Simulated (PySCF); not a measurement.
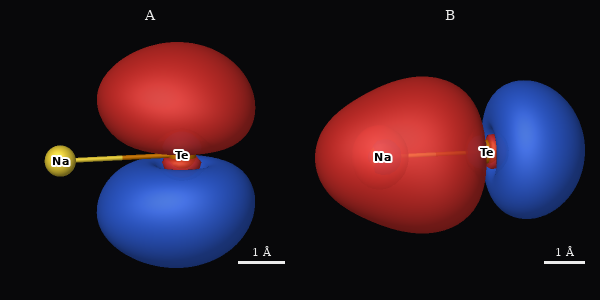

NaTe (charge −1). Two frontier orbitals, each drawn at the value that holds 80 % of its norm (blue and red are the two phases), in no order; of a degenerate pair one member is drawn.

Core potentials replace the inner electrons of Te.

All numbers below come from PBE0/aug-cc-pVDZ(-PP), non-relativistic Hamiltonian with scalar-relativistic core potentials where named, at a bond length of 2.733 Å (PySCF 2.14.0).

Name the orbitals and rank them from lowest to highest energy.

Orbital B: σ, occupied, −0.64 eV; mainly on Te (70 %).
Orbital A: π, occupied, 0.02 eV; mainly on Te (95 %).
